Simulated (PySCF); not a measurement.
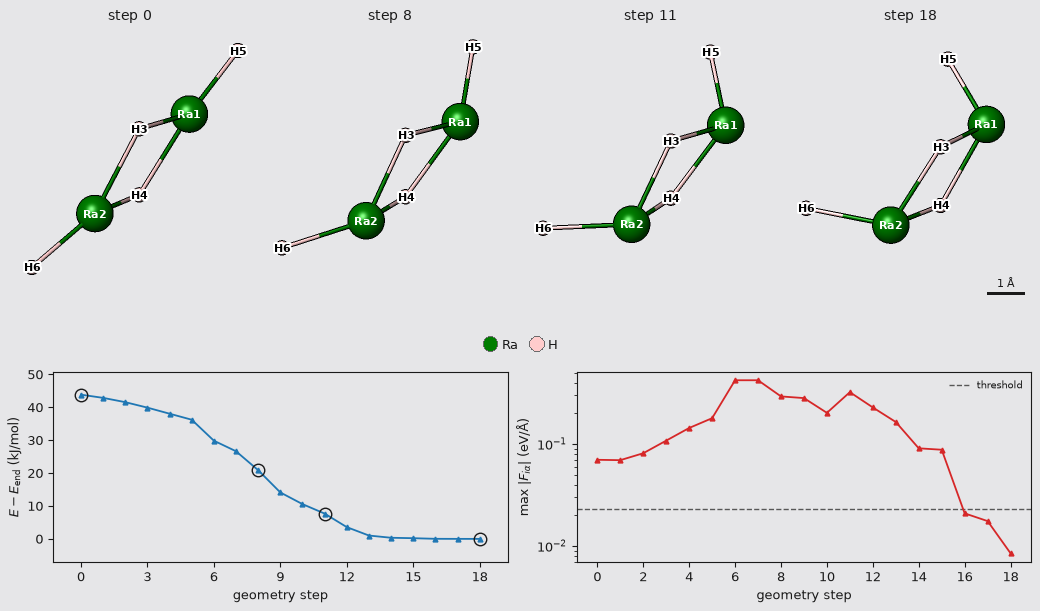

Frames of a relaxation of Ra2H4, marked on the history of the run. The picture is a ball-and-stick view, seen from a free direction.

The start is a saddle point found before, displaced along its imaginary mode.

The calculation used RKS TPSS, Ra CRENBL with ECP78, H def2-SVP; non-relativistic Hamiltonian with scalar-relativistic core potentials; density fitting in PySCF.

The input:
```
mol = gto.M(atom='''
Ra    -0.00000     0.00156     2.07742
Ra     0.00000     0.00156    -2.07742
H      1.65547    -0.10065     0.00000
H     -1.65547    -0.10065    -0.00000
H     -0.00000    -0.25000     4.52881
H      0.00000    -0.25000    -4.52881''',
    basis={'Ra': 'CRENBL', 'H': 'def2-SVP'},
    ecp={'Ra': 'CRENBL'},
    charge=0, spin=0)
mf = dft.RKS(mol, xc='TPSS')
mf.grids.atom_grid = (50, 194)  # f atoms: at least (60, 302), unpruned
mf = mf.density_fit()  # Ra AutoAux, H def2-universal-JKFIT
mf.conv_tol = 1e-08; mf.max_cycle = 55
mf.kernel(dm0)
# quasi-Newton relaxation in Cartesian coordinates to a largest gradient under 0.00045 Eh/bohr, steps kept in the point group
```

Launched with:
```bash
OMP_NUM_THREADS=2 python run.py
```

Question: What happens along the run?

Answer: After 18 geometry steps the energy has fallen by 43.9 kJ/mol. Largest force component: 0.07 eV/Å at the start, 0.0085 eV/Å at the end. The largest moves after the best rigid fit, 1.94 Å, are those of H5 and H6. By element the largest moves are H 1.94 Å, Ra 0.58 Å. Near-neighbour distances that change, for instance: Ra1–H3 2.658 → 2.566 Å, Ra1–H5 2.464 → 2.381 Å. Among the angles between lasting bonds that change: H3–Ra1–H5 140.7° → 111.9°, Ra1–H3–Ra2 102.8° → 110.0°, H3–Ra1–H4 77.0° → 69.9°. From step 0 to 8: H atoms move most (0.69 Å), energy −23.0 kJ/mol. From step 8 to 11: H atoms move most (0.64 Å), energy −13.2 kJ/mol. From step 11 to 18: H atoms move most (0.66 Å), energy −7.70 kJ/mol.

Timing: the PySCF run behind this (6 atoms in its input) took 92 s on 2 threads of Arm Neoverse V1. The host was shared, so the time is rough.
